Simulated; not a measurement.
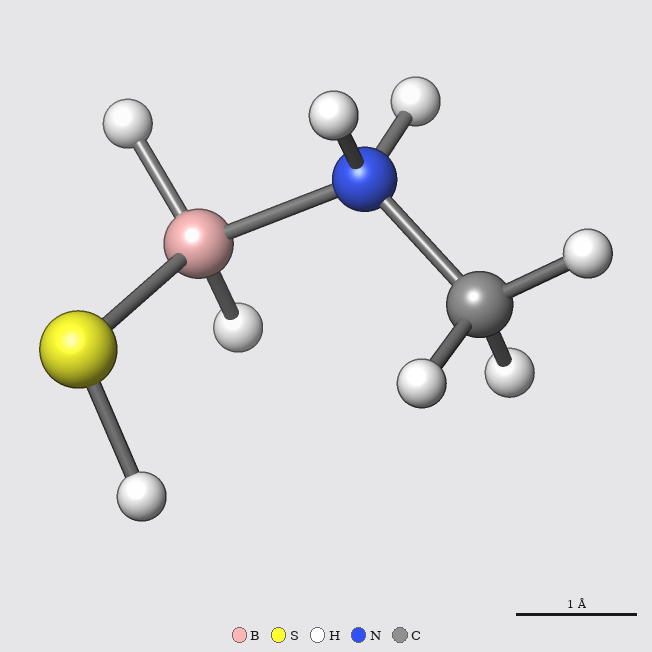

Ball-and-stick drawing of a structure.

Which formula does it have?

CH₈BNS, 12 atoms: 1 carbon, 8 hydrogen, 1 boron, 1 nitrogen and 1 sulfur.

How many bonds of each kind are drawn?

3 C–H, 2 N–H, 2 B–H, 1 B–S, 1 S–H, 1 C–N, 1 B–N. Sticks follow a distance rule.

More results for the same structure follow; atom numbers are the same in all pictures, views and colours differ. Computed geometry: PBE0-D4/def2-TZVP optimisation.

### Geometry

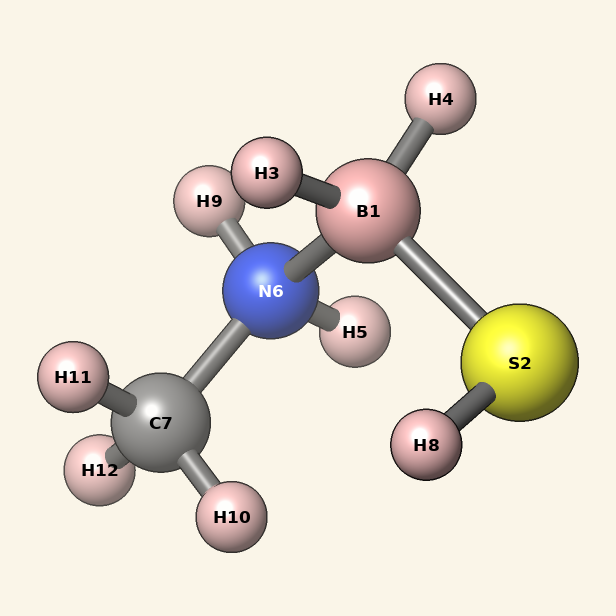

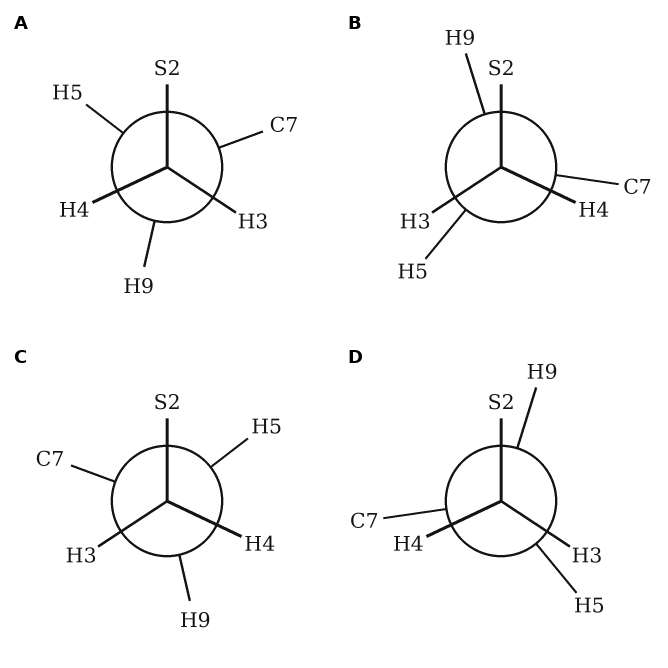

Depth is shown by fading: the farther an atom, the more it takes the colour of the background. Bonds that would overlap in a projection are set slightly apart.

Which Newman projection shows the view along B1–N6, with B1 in front?

A. The torsion angle S2–B1–N6–C7 is 70°, synclinal (gauche).

### Electronic properties

Method: RKS PBE0-D4/def2-TZVP.

Computed properties:

- dipole moment: 5.91 D
- dispersion correction: −18.5 kJ/mol

### Charges

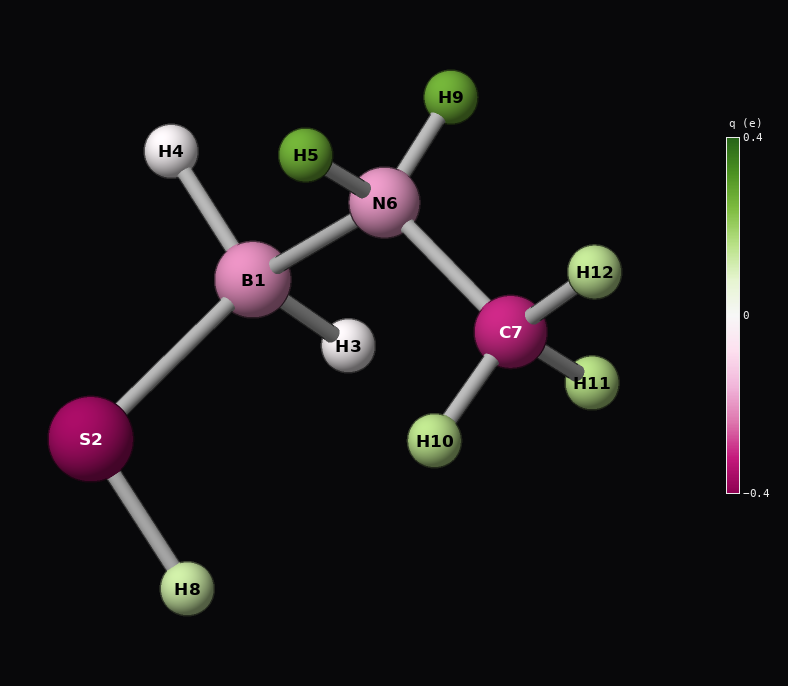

Atoms are coloured by their Mulliken charges. Level of theory: RKS PBE0-D4/def2-TZVP.

List the Mulliken charges.

```tsv
atom	value (e)
B1	−0.21
S2	−0.36
H3	−0.02
H4	−0.01
H5	0.26
N6	−0.19
C7	−0.31
H8	0.13
H9	0.26
H10	0.15
H11	0.16
H12	0.14
```

### Vibrations

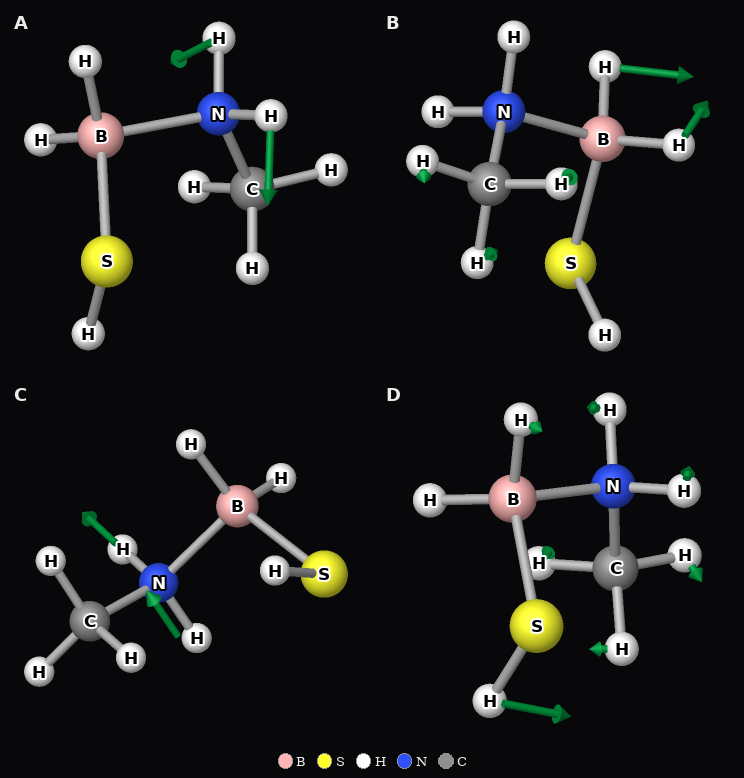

4 normal modes of one molecule or complex, as arrows. Harmonic vibrations computed with RKS PBE0-D4/def2-TZVP at a stationary point of the same level.

Match the panels to the wavenumbers 326 cm⁻¹, 1175 cm⁻¹, 1631 cm⁻¹, 3549 cm⁻¹.

A: 1631 cm⁻¹, H–N–H bending
B: 1175 cm⁻¹, angle bending
C: 3549 cm⁻¹, out-of-phase stretching of 2 N–H bonds
D: 326 cm⁻¹, a torsion or out-of-plane motion in which bond lengths and bond angles hardly change

Mulliken values depend strongly on the basis set and can even reverse the polarity of a bond.

Wall time of the runs with 12 atoms in the input: PBE0-D4/def2-TZVP, 37 s; PBE0-D4/def2-TZVP vibrational analysis, 1.8 min. They ran on 4 threads (processor not recorded). The times give a sense of scale, and aren't a controlled comparison. The program was a development build.
